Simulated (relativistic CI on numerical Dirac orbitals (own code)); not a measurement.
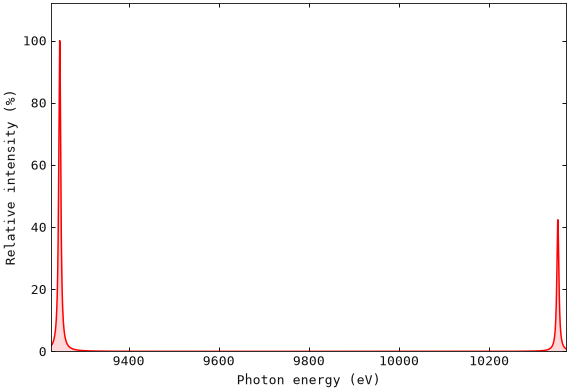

L₂,₃ X-ray absorption of Lu³⁺ (lutetium, Z = 71), [Xe] 4f¹⁴, in a field of Td symmetry with 10Dq = −7,000 cm⁻¹. Multiplet model: relativistic Dirac–Coulomb–Breit theory, one configuration a step, Slater integrals scaled by 0.7, 10 K, Voigt broadening (Lorentzian 5 eV, Gaussian 1 eV full widths), computed with a radial Dirac CI code.

**Give the peaks, the centroid and the ground-state spin.**

The main maxima lie at 9247.2 eV (100) and 10352.5 eV (42), heights in % of the largest; the centroid is at 9575.2 eV. The lower edge holds 0.70 of the intensity (branching ratio, edges parted at 9800 eV), and the core spin-orbit splitting of the orbitals is 1130 eV. The ground state has S = 0.00.

Caveat: free-ion energies, so absolute edge positions are off by a few eV from solids.
